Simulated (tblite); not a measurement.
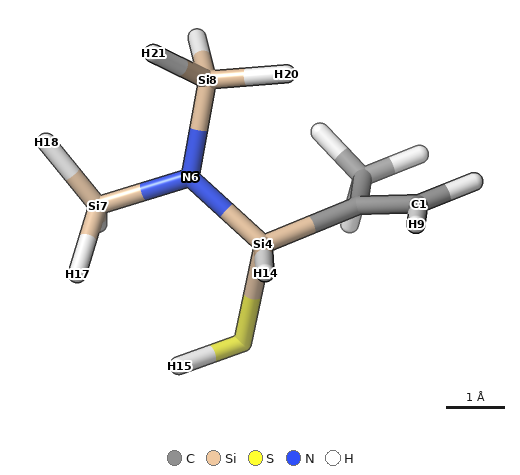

**Figure 1.** The structure as given in the input (stick view, seen on its broad side; atoms are numbered from 1 in the order of the input). Bond lengths as drawn: C–C 1.32 to 1.50 Å, C–H 1.08 to 1.09 Å, C–Si 1.88 Å, H–S 1.32 Å, H–Si 1.46 to 1.47 Å, N–Si 1.74 to 1.75 Å and S–Si 2.16 Å.

## Frequency calculation, with input and output: C$_{3}$H$_{13}$NSSi$_{3}$

- system: C$_{3}$H$_{13}$NSSi$_{3}$
- method: GFN2-xTB harmonic vibrations, gas phase (tblite 0.8.0)

It belongs to a series of runs on one base structure; here: H on Si replaced by isopropenyl.

The program's output
```
mode    cm-1     km/mol
  1      -4.3      0.18
  2      49.3      0.30
  3      84.3      1.06
  4      95.7      2.78
  5      99.6      3.33
  6     114.8      8.35
  7     123.2      3.83
  8     156.2      0.62
  9     168.9     17.84
 10     195.8      5.51
 11     203.6      0.96
 12     219.5      7.27
 13     308.5     15.33
 14     369.0     11.95
 15     394.9      5.62
 16     468.9     20.90
 17     530.1     17.98
 18     564.1      0.94
 19     569.9      8.49
 20     585.1     36.81
 21     594.3    112.82
 22     624.4     78.68
 23     657.0     99.52
 24     669.7    102.77
 25     689.1     74.42
 26     715.8     64.21
 27     771.2    136.78
 28     775.5     24.99
 29     780.8    203.02
 30     785.0    265.57
 31     798.3    755.55
 32     823.4    369.36
 33     908.0     17.99
 34     950.2    397.09
 35     966.3     13.62
 36     977.6    570.59
 37    1013.2     15.77
 38    1039.2      2.44
 39    1226.7      5.64
 40    1393.9      9.10
 41    1423.2      0.29
 42    1473.9      5.43
 43    1481.6      3.58
 44    1691.6      5.79
 45    2215.6    119.91
 46    2225.7     83.85
 47    2233.1    623.73
 48    2259.1     91.30
 49    2266.9    459.30
 50    2289.4    164.81
 51    2298.9    511.86
 52    2487.8    102.33
 53    2995.2     24.56
 54    3008.0     21.87
 55    3020.3     33.55
 56    3071.0     46.44
 57    3113.0     35.54
```

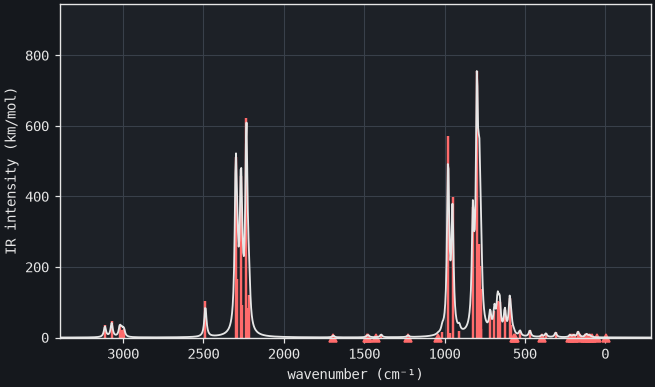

**Figure 2.** Harmonic infrared spectrum, unscaled: sticks (degenerate modes added up, dark ones marked on the axis) with a Lorentzian envelope of 16 cm⁻¹ full width, scaled to the tallest stick. 57 modes from 4i to 3113 cm⁻¹, none imaginary beyond the noise of the force constants (under 8i cm⁻¹). The strongest line is at 798 cm⁻¹ (756 km/mol).

This output came from the following input.

Input file
```
{"job": {"kind": "ir", "xc": "GFN2-xTB", "basis": "xTB"}, "charge": 0, "multiplicity": 1}
C      2.472933     0.675508     1.378163
C      1.693605     0.361223     0.353965
C      1.875911     0.979317    -0.997748
Si     0.306842    -0.899039     0.526387
S      0.850954    -2.506145    -0.809891
N     -1.236419    -0.233045     0.081241
Si    -2.421045    -1.201143    -0.768966
Si    -1.625175     1.429101     0.466191
H      2.345950     0.227173     2.348864
H      3.274699     1.393534     1.289740
H      2.683226     1.709466    -0.994690
H      2.103021     0.203707    -1.729280
H      0.952896     1.469003    -1.308381
H      0.224369    -1.478680     1.870020
H     -0.141526    -3.314986    -0.483365
H     -2.011238    -1.355456    -2.163881
H     -2.489603    -2.505100    -0.100799
H     -3.698338    -0.505481    -0.663902
H     -1.793647     2.167534    -0.787959
H     -0.513767     1.958649     1.249413
H     -2.862569     1.441805     1.244405
```

The first line tells a small driver script what to run in tblite; the rest is the geometry in Å.

Command:
```bash
OMP_NUM_THREADS=1 python <driver script> task.json out
```

Results in brief

- outcome: converged
- total energy: −666.0093 eV
- zero-point energy: 88.6550 kcal/mol
- hardware: 1 CPU thread, shared host
- wall time: 2.3 s
- peak memory: 0.18 GiB

Hardware used: one thread of Arm Neoverse N1. The machine was shared with other jobs.
